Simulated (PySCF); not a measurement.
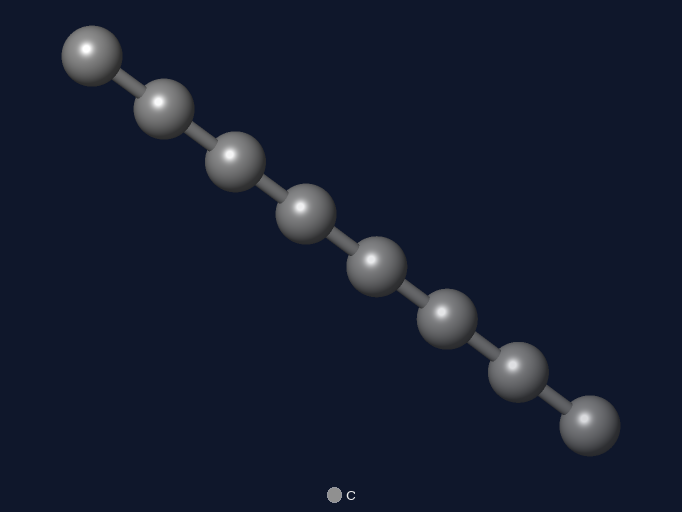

State: neutral, triplet. The computed structure is the end point of a PBE0-D3(BJ)/def2-SVP optimisation. No frequency run is at hand to confirm it as a minimum. Method: UKS B3LYP, IGLO-III on C, non-relativistic (PySCF 2.14.0).

What does the calculation give?

The species is C8.
- ⟨S²⟩ of the determinant: 2.065
- isotropic g value: 2.00259

The spin state was imposed, and no run here compares it with a lower spin, which may lie lower.

Timing: the PySCF run behind this (8 atoms in its input) took 66 s of wall time on one thread of Arm Neoverse V1, with a peak memory of 1 GiB. The host was shared with other jobs.
